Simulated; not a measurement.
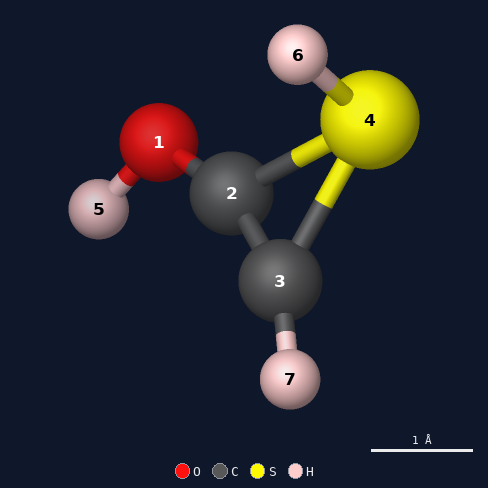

Numbered structure. State: charge +1, singlet. The computed structure is the end point of a PBE-D4/def2-SVP optimisation. No frequency run is at hand to confirm it as a minimum.

Estimate the angles C2–O1–H5, O1–C2–C3, O1–C2–S4, C3–C2–S4, C2–C3–S4, C2–C3–H7, S4–C3–H7, C2–S4–C3, C2–S4–H6, C3–S4–H6.

| angle | degrees |
| --- | --- |
| C2–O1–H5 | 112.9 |
| O1–C2–C3 | 160.4 |
| O1–C2–S4 | 130.8 |
| C3–C2–S4 | 68.8 |
| C2–C3–S4 | 69.6 |
| C2–C3–H7 | 156.1 |
| S4–C3–H7 | 134.3 |
| C2–S4–C3 | 41.6 |
| C2–S4–H6 | 100.7 |
| C3–S4–H6 | 102.2 |

A run of the calculation behind this (7 atoms in its input) took 35 s on 2 threads of Arm Neoverse V2. The host was shared, and the program was a development build.
